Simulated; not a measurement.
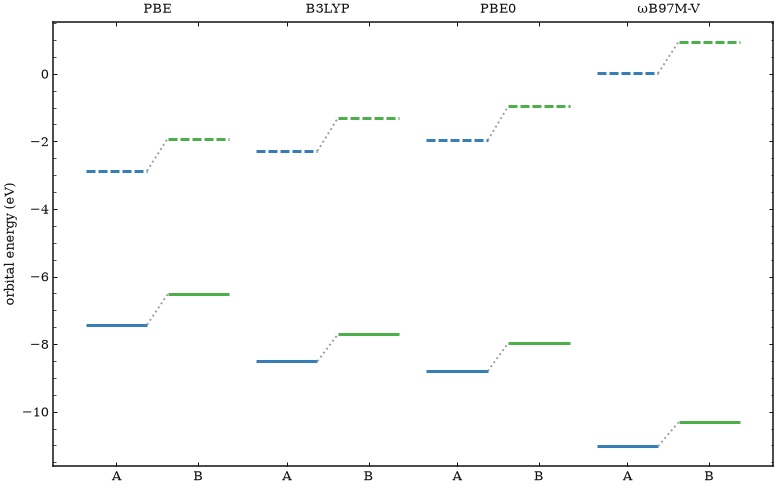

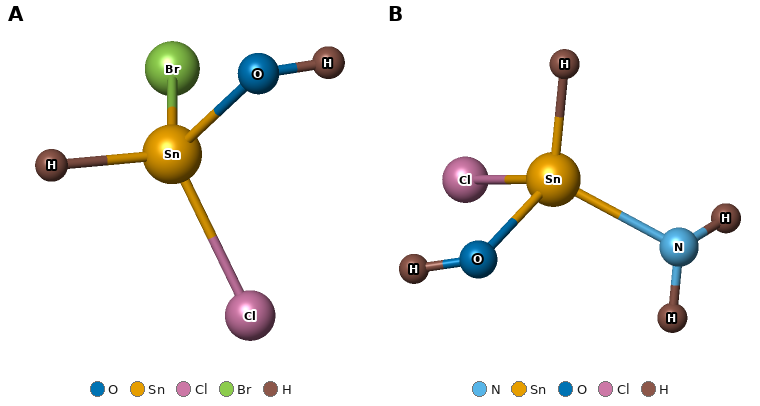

One change: A, SnH₂OBrCl (SMILES [OH][Sn@H]([Cl])[Br]), becomes B, SnNH₄OCl (SMILES [NH2][Sn@H]([OH])[Cl]). Br on Sn is replaced by NH₂. HOMO (solid) and LUMO (dashed) computed in def2-TZVPP at PBE0-D4/def2-TZVP geometries, both minima by their frequencies, gas phase. Empty levels above zero depend strongly on the basis.

### What does the change do to HOMO and LUMO?

PBE: the HOMO rises by 0.90 eV, the LUMO rises by 0.96 eV, and the separation goes from 4.55 to 4.61 eV. B3LYP: the HOMO rises by 0.80 eV, the LUMO rises by 0.98 eV, and the separation goes from 6.23 to 6.40 eV. PBE0: the HOMO rises by 0.82 eV, the LUMO rises by 1.01 eV, and the separation goes from 6.83 to 7.01 eV. ωB97M-V: the HOMO rises by 0.71 eV, the LUMO rises by 0.93 eV, and the separation goes from 11.03 to 11.26 eV.

### Do the functionals agree on the effect?

They agree on the direction for both levels; the HOMO shift lies between 0.71 and 0.90 eV and the LUMO shift between 0.93 and 1.01 eV, while the separations themselves differ by up to 6.7 eV between functionals.

Caveats: core potentials past krypton; spin-orbit coupling is left out, and with Sn it can shift these values.
